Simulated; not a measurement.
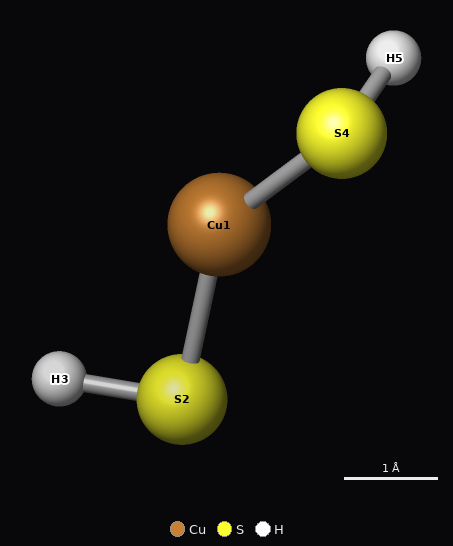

**Figure 1.** The structure as given in the input (ball-and-stick view, seen at an oblique angle; atoms are numbered from 1 in the order of the input). Sticks mark near contacts. Bond lengths as drawn: Cu–S 2.12 Å and H–S 1.37 Å.

# Two runs on CuH₂S₂

System: CuH₂S₂, charge −1.
Method of run 1: RKS PBE-D4/def2-SVPD.

Text and figures count atoms from 1; the logs count them from 0 in places.

## Input, run 1
```yaml
crystal:
  periodic: [false, false, false]
  atoms:
    - { symbol: Cu, position_ang: [0.129412, -0.32882, 0.0073] }
    - { symbol: S, position_ang: [0.238004, -0.933672, 2.036094] }
    - { symbol: H, position_ang: [0.815257, 0.215374, 2.501436] }
    - { symbol: S, position_ang: [0.048484, -1.097776, -1.96648] }
    - { symbol: H, position_ang: [-1.214865, -0.654684, -2.245209] }
total_charge: -1
basis:
  gaussian: { orbitals: def2-SVPD }
hamiltonian:
  xc: pbe
  dispersion: d4
output:
  forces: true
```

Launched with:
```bash
dft run input.yaml --threads 1 --pin off --max-ram 2560MiB --backend cpu --events-out ev --progress --plain --runs-dir out
```

Hardware: 1 thread of Arm Neoverse N1, 98 GiB of memory available, shared host.

## Output (run 1)
```
Engine: dft, aarch64-unknown-linux-gnu
Functional definition: PBE
  parameter kappa = 0.804
  parameter beta = 0.06672455060314922
  exchange = pbe_x(kappa = kappa, mu = beta*pi^2/3)
  correlation = pbe_c(beta = beta)
1068 factors; their error is unknown
mean field evaluation 1: about -66198.1173 eV, gradient 3.2e2 eV
mean field evaluation 2: about -65991.8601 eV, gradient 2.9e2 eV
mean field evaluation 4: about -66262.6106 eV, gradient 1.6e2 eV
mean field evaluation 8: about -66312.5329 eV, gradient 6.7e1 eV
mean field evaluation 16: about -66319.3927 eV, gradient 3.2e-2 eV
mean field -66319.39272073 eV, -2437.1927295878 hartree, gradient 4.5e-5 eV, S^2 0.000000; 0 other end points of the search recorded, 0 dependent functions left out
the calculation of the forces begins
reference -66319.39276443 eV, -2437.1927311938 hartree; 32, 32 occupied and 72, 72 virtual orbitals, 1068 factors
Total energy: -66319.52402642 eV, -2437.1975549831 hartree
Atom 0 at     0.129412    -0.328820     0.007300 Å, force    -0.000844    -0.342233     0.005975 eV/Å
Atom 1 at     0.238004    -0.933672     2.036094 Å, force     0.099852     0.281825     0.852231 eV/Å
Atom 2 at     0.815257     0.215374     2.501436 Å, force     0.016681    -0.015864     0.222133 eV/Å
Atom 3 at     0.048484    -1.097776    -1.966480 Å, force    -0.095417     0.088230    -0.964891 eV/Å
Atom 4 at    -1.214865    -0.654684    -2.245209 Å, force    -0.020271    -0.011959    -0.115448 eV/Å
Dipole moment:    -0.057620     0.400711     0.015236 e Å
```

For run 2 the input was changed thus:
```diff
-    - { symbol: S, position_ang: [0.238004, -0.933672, 2.036094] }
-    - { symbol: H, position_ang: [0.815257, 0.215374, 2.501436] }
-    - { symbol: S, position_ang: [0.048484, -1.097776, -1.96648] }
-    - { symbol: H, position_ang: [-1.214865, -0.654684, -2.245209] }
+    - { symbol: S, position_ang: [0.240328, -0.411394, 2.079513] }
+    - { symbol: H, position_ang: [0.80159, 0.824445, 2.246116] }
+    - { symbol: S, position_ang: [0.043385, -0.580839, -2.05238] }
+    - { symbol: H, position_ang: [-1.213542, -0.06605, -2.211121] }
```

Predict how the results change.

With the same method and basis, run 2 lies 4.2 kcal/mol lower. The largest force goes from 0.974 to 1.347 eV/Å.

## Output (run 2)
```
Engine: dft, aarch64-unknown-linux-gnu
Functional definition: PBE
  parameter kappa = 0.804
  parameter beta = 0.06672455060314922
  exchange = pbe_x(kappa = kappa, mu = beta*pi^2/3)
  correlation = pbe_c(beta = beta)
1068 factors; their error is unknown
mean field evaluation 1: about -66101.8196 eV, gradient 3.9e2 eV
mean field evaluation 2: about -65785.6918 eV, gradient 3.6e2 eV
mean field evaluation 4: about -66197.6525 eV, gradient 2.1e2 eV
mean field evaluation 8: about -66317.3192 eV, gradient 3.8e1 eV
mean field evaluation 16: about -66319.6035 eV, gradient 5.0e-2 eV
mean field -66319.57746110 eV, -2437.1995186712 hartree, gradient 7.0e-5 eV, S^2 0.000000; 0 other end points of the search recorded, 0 dependent functions left out
the calculation of the forces begins
reference -66319.57750494 eV, -2437.1995202825 hartree; 32, 32 occupied and 72, 72 virtual orbitals, 1068 factors
Total energy: -66319.70656898 eV, -2437.2042632985 hartree
Atom 0 at     0.129412    -0.328820     0.007300 Å, force     0.000343    -0.035667     0.000201 eV/Å
Atom 1 at     0.240328    -0.411394     2.079513 Å, force     0.079320     0.056241     1.318648 eV/Å
Atom 2 at     0.801590     0.824445     2.246116 Å, force     0.019709     0.038149     0.094883 eV/Å
Atom 3 at     0.043385    -0.580839    -2.052380 Å, force    -0.062232    -0.070521    -1.344195 eV/Å
Atom 4 at    -1.213542    -0.066050    -2.211121 Å, force    -0.037139     0.011798    -0.069537 eV/Å
Dipole moment:    -0.058265     0.198105     0.000252 e Å
```

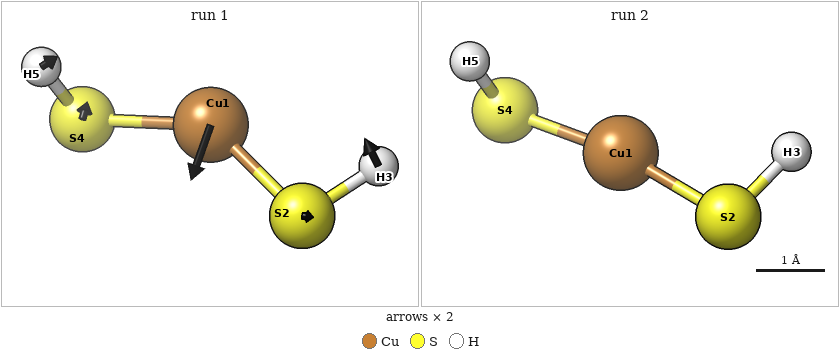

**Figure 2.** The two input geometries at one scale (ball-and-stick view, seen at a tilt). The black arrows on the first give the shifts of the atoms after the best rigid fit, magnified 2 times. The largest move after the best rigid fit is that of Cu1, 0.44 Å. Largest moves by element: Cu 0.44 Å, H 0.24 Å, S 0.15 Å. Among the contacts that change: Cu1–S2 2.120 → 2.077 Å.

## The two runs side by side

```tsv
quantity	run 1	run 2
outcome	converged	converged
total energy (hartree)	−2437.197555	−2437.204263
largest force (eV/Å)	0.974	1.347
basis functions	104	104
wall time (shared host)	5.4 s	6.2 s
```
